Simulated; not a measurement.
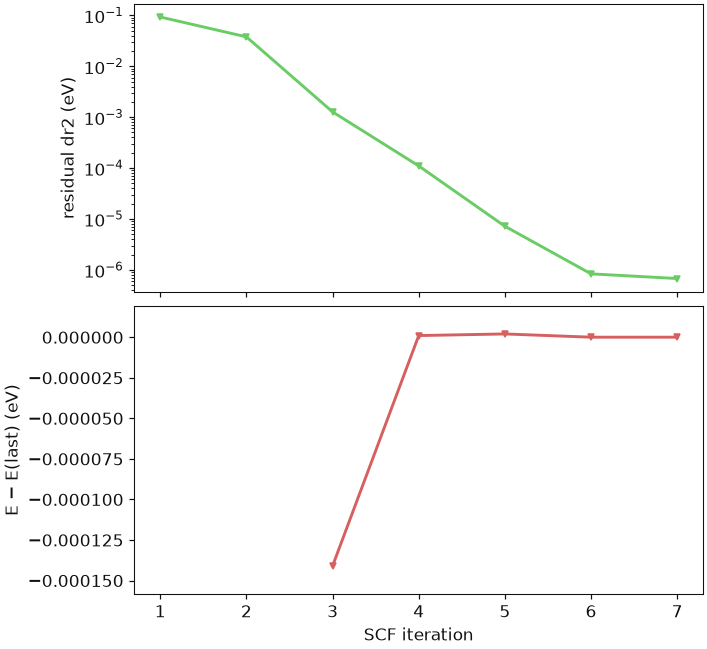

The plot shows the SCF iterations of a calculation: density residual dr2, Harris–Foulkes energy less its last value. The starting density is a sum of atomic densities corrected by a trained network. The first two energies lie far off the scale and aren't drawn.

Yb3Sn11 (slab, 14 atoms in the cell), run with an electronic-structure code.

```
crystal:
  lattice:
    - [4.7241293944, 0.0, 0.0]
    - [0.0, 4.7241293944, 0.0]
    - [0.0, 0.0, 29.1723881832]
  atoms:
    - { symbol: Sn, position: [0.5, 0.0, 0.2570924243] }
    - { symbol: Sn, position: [0.0, 0.5, 0.2570924243] }
    - { symbol: Yb, position: [0.0, 0.0, 0.3380616162] }
    - { symbol: Sn, position: [0.5, 0.5, 0.3380616162] }
    - { symbol: Sn, position: [0.5, 0.0, 0.4190308081] }
    - { symbol: Sn, position: [0.0, 0.5, 0.4190308081] }
    - { symbol: Yb, position: [0.0, 0.0, 0.5] }
    - { symbol: Sn, position: [0.5, 0.5, 0.5] }
    - { symbol: Sn, position: [0.5, 0.0, 0.5809691919] }
    - { symbol: Sn, position: [0.0, 0.5, 0.5809691919] }
    - { symbol: Yb, position: [0.0, 0.0, 0.6619383838] }
    - { symbol: Sn, position: [0.5, 0.5, 0.6619383838] }
    - { symbol: Sn, position: [0.5, 0.0, 0.7429075757] }
    - { symbol: Sn, position: [0.0, 0.5, 0.7429075757] }
basis:
  ecutwfc: "550 eV"
kpoints:
  mp_grid: { grid: [8, 8, 1] }
hamiltonian:
  xc: pbe
scf:
  occupations: { method: gaussian, width: 0.1 }
  algorithm: direct_min
output:
  forces: true
  eigenvalues: true
efield:
  axis: 3
  dipole_correction: true
  ramp_width: 0.04
```

Launched with:
```bash
dft run input.yaml --threads 4 --pin off --max-ram 10240MiB --backend cpu --events-out ev --progress --plain --runs-dir out
```

Q: Did the calculation converge?

A: It did not finish: the time limit cut it off after 7 iterations. The residual is still falling at the last step (down to 7 × 10⁻⁷).

Q: Read the residual at the first and at the last step drawn.

A: It starts near 0.09 and ends near 7 × 10⁻⁷ eV.

The run behind this (14 atoms in its input) was stopped at its time limit after 1.7 min of wall time on 4 threads of AMD EPYC 9R45 (Zen 5), with a peak memory of 5.3 GiB. The host was shared, so the time is rough. The program was a development build.
